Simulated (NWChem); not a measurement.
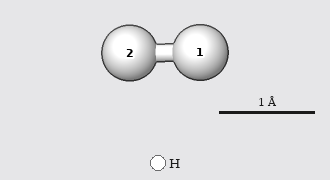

The structure as given in the input (ball-and-stick view, seen on its broad side; atoms are numbered from 1 in the order of the input).

# Single-point calculation of H$_{2}$

H$_{2}$, computed with HF/def2-TZVP, RHF (NWChem 7.3.0).

Input
```
echo
start mol
memory 2200 mb

geometry units atomic noautosym nocenter noautoz
 H      2.99803160     5.91342548     0.41158235
 H      3.21914845     4.67864063    -0.23226624
end

basis spherical bse
 * library def2-TZVP
end

scf
 nopen 0
 rhf
 thresh 1e-08
 maxiter 80
 print low
end

task scf energy
```

Machine: 1 thread of Intel Xeon (Sapphire Rapids), 16 GiB of memory available, shared host.

Launched with:
```bash
nwchem mol.nw > mol.out
```

What the program printed
```
============================== echo of input deck ==============================
echo
start mol
memory 2200 mb

geometry units atomic noautosym nocenter noautoz
 H      2.99803160     5.91342548     0.41158235
 H      3.21914845     4.67864063    -0.23226624
end

basis spherical bse
 * library def2-TZVP
end

scf
 nopen 0
 rhf
 thresh 1e-08
 maxiter 80
 print low
end

task scf energy
================================================================================

             Northwest Computational Chemistry Package (NWChem) 7.3.0
             --------------------------------------------------------

           Job information
           ---------------

    nwchem branch   = 7.3.0
    use scalapack   = T
    input           = mol.nw
    prefix          = mol.
    data base       = ./mol.db
    status          = startup
    nproc           =        1

           Memory information
           ------------------

    heap     =     72089596 doubles =      550.0 Mbytes
    stack    =     72089601 doubles =      550.0 Mbytes
    global   =    144179200 doubles =     1100.0 Mbytes (distinct from heap & stack)
    total    =    288358397 doubles =     2200.0 Mbytes
    verify   = yes
    hardfail = no

           Directory information
           ---------------------

  0 permanent = .
  0 scratch   = .

                                NWChem Input Module
                                -------------------

                             Geometry "geometry" -> ""
                             -------------------------

 Output coordinates in a.u. (scale by  1.000000000 to convert to a.u.)

  No.       Tag          Charge          X              Y              Z
 ---- ---------------- ---------- -------------- -------------- --------------
    1 H                    1.0000     2.99803160     5.91342548     0.41158235
    2 H                    1.0000     3.21914845     4.67864063    -0.23226624

      Atomic Mass
      -----------

      H                  1.007825

 Effective nuclear repulsion energy (a.u.)       0.7092149899

            Nuclear Dipole moment (a.u.)
            ----------------------------
        X                 Y               Z
 ---------------- ---------------- ----------------
     6.2171800500    10.5920661100     0.1793161100

            XYZ format geometry
            -------------------
     2
 geometry
 H                     1.58649011     3.12925023     0.21780002
 H                     1.70350012     2.47583018    -0.12291001

 Summary of "ao basis" -> "" (spherical)
 ------------------------------------------------------------------------------
       Tag                 Description            Shells   Functions and Types
 ---------------- ------------------------------  ------  ---------------------
 *                         def2-TZVP                  on all atoms

                      Basis "ao basis" -> "ao basis" (spherical)
                      -----
  [basis functions not shown]

 Summary of "ao basis" -> "ao basis" (spherical)
 ------------------------------------------------------------------------------
       Tag                 Description            Shells   Functions and Types
 ---------------- ------------------------------  ------  ---------------------
 H                         def2-TZVP                 4        6   3s1p

                                 NWChem SCF Module
                                 -----------------

  ao basis        = "ao basis"
  functions       =    12
  atoms           =     2
  closed shells   =     1
  open shells     =     0
  charge          =   0.00
  wavefunction    = RHF
  input vectors   = atomic
  output vectors  = ./mol.movecs
  use symmetry    = F
  symmetry adapt  = F

 Forming initial guess at       0.0s

 Starting SCF solution at       0.0s

       Final RHF  results
       ------------------

         Total SCF energy =     -1.132473604584
      One-electron energy =     -2.497683915326
      Two-electron energy =      0.655995320863
 Nuclear repulsion energy =      0.709214989880

        Time for solution =      0.0s

 Task  times  cpu:        0.0s     wall:        0.0s
 Total times  cpu:        0.0s     wall:        0.0s
```

Summary

```json
{"quantity": "outcome", "value": "converged"}
{"quantity": "total energy", "value": "−1.132474 hartree"}
{"quantity": "basis functions", "value": "12"}
{"quantity": "wall time", "value": "0.99 s"}
{"quantity": "peak memory", "value": "0.097 GiB"}
```
